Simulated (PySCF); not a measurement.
C$_{10}$H$_{23}$GaO (Ga(THF)Et3)

The calculation's input:

```
{"job": {"kind": "uv", "xc": "PBE0", "basis": "def2-SVPD", "ip": false, "nstates": 15}, "charge": 0, "multiplicity": 1}
Ga    -0.341157    -0.181372    -0.901808
O     -0.412131    -0.163532     1.272823
C     -0.113041     1.029391     2.000653
C      1.115136     0.708469     2.868091
C      1.414967    -0.766865     2.566759
C      0.097104    -1.271110     2.007793
H     -0.990092     1.297512     2.612259
H      0.055240     1.828732     1.267700
H      1.968678     1.354161     2.621043
H      0.885715     0.862553     3.932493
H      2.197179    -0.853763     1.798762
H      1.741503    -1.329869     3.452123
H      0.182215    -2.120729     1.317818
H     -0.619110    -1.533865     2.807600
C      1.649217    -0.260935    -1.113426
C      2.088196    -0.268631    -2.577291
H      2.033276    -1.166125    -0.609351
H      2.109585     0.598063    -0.592148
H      3.184373    -0.322313    -2.698606
H      1.666024    -1.127574    -3.125593
H      1.753853     0.638033    -3.108827
C     -1.256641     1.563766    -1.243006
C     -0.346551     2.767752    -1.467596
H     -1.957789     1.756918    -0.410687
H     -1.906628     1.417511    -2.124505
H     -0.904471     3.703364    -1.647158
H      0.318371     2.956681    -0.606837
H      0.317908     2.618501    -2.333973
C     -1.401032    -1.850264    -1.165885
C     -2.807651    -1.801769    -0.576595
H     -0.846402    -2.722993    -0.776094
H     -1.456519    -2.019335    -2.257321
H     -3.391353    -2.718555    -0.771733
H     -2.785861    -1.660929     0.517164
H     -3.387221    -0.957628    -0.985390
```

Command:

```sh
OMP_NUM_THREADS=2 python probes_run.py task.json out
```

Geometry: PBE0-D3(BJ)/def2-SVP.

These are results of PBE0/def2-SVPD, SCF density, gas phase (PySCF), not measurements.

Question: What can the converged electron density and electron localisation function tell about the bonding?

Answer: C–C (1.53 Å): the density is about 1.6 e/Å³ at the midpoint; the ELF peaks at about 0.95 between the atoms (a covalent bond).
C–H (1.10 Å): ρ at the midpoint is about 1.9 e/Å³; the ELF climbs to about 1 towards the hydrogen, as it does in any bond to H; a covalent bond by its length.

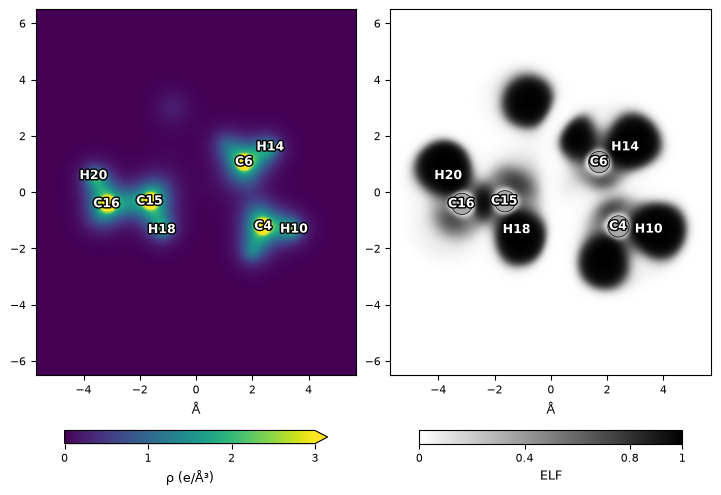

Computed electron density and electron localisation function on the plane of atoms C15, C16 and H20, in this order. Grey discs cover the atomic cores in the ELF map. 

Run time: the TDDFT PBE0/def2-SVPD run behind this (35 atoms in its input) took 2.4 min of wall time on 2 threads of AMD EPYC 9R45, with a peak memory of 3.5 GiB. The host was shared with other jobs.
